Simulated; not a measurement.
# States layer by layer in Y/Au(100)

The density of states of Y/Au(100), projected onto the atoms of each layer (PBE, 5 × 5 k-points in the plane). Symbols along the top name the layers, the dashed line is the Fermi level. The brightest or darkest 1 % of values share one colour.

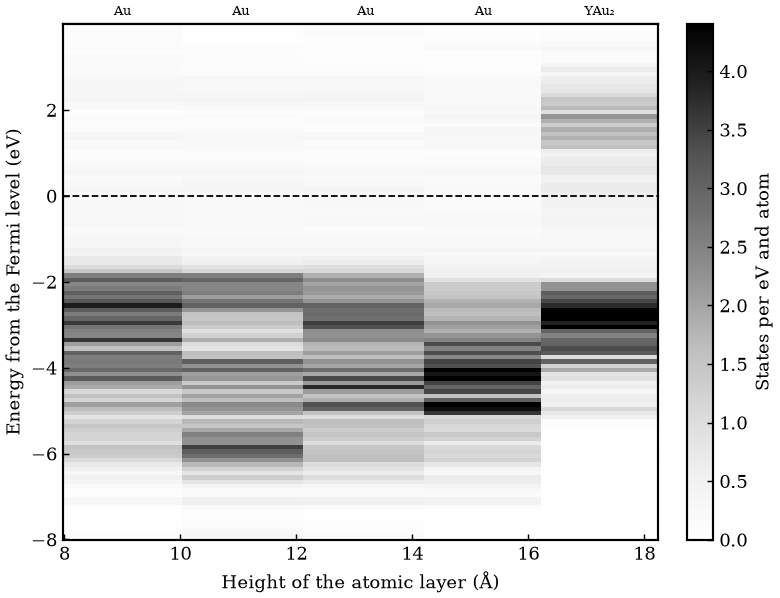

The filled YAu₂ states in this window gather around −2.8 eV: 63 % of them lie within 0.75 eV of it. Within 1 eV of the Fermi level the YAu₂ layer at 17.2 Å has the most states, 0.51 per eV and atom, and the Au layer at 15.2 Å the fewest, 0.21. There is one Y atom to 33.3 Å² of surface. Y sits on the upper face alone, at bridge sites; whether it would rather sit elsewhere isn't told here. The lower face is bare. Spin–orbit coupling is left out.

Unless a measurement is named, the values are calculated.

Run time: 15 min on 4 threads of Arm Neoverse V1, shared host (relaxation of atoms and DOS, PBE, YAu16, 17 atoms, k-mesh 5×5×1, cutoff 420 eV).
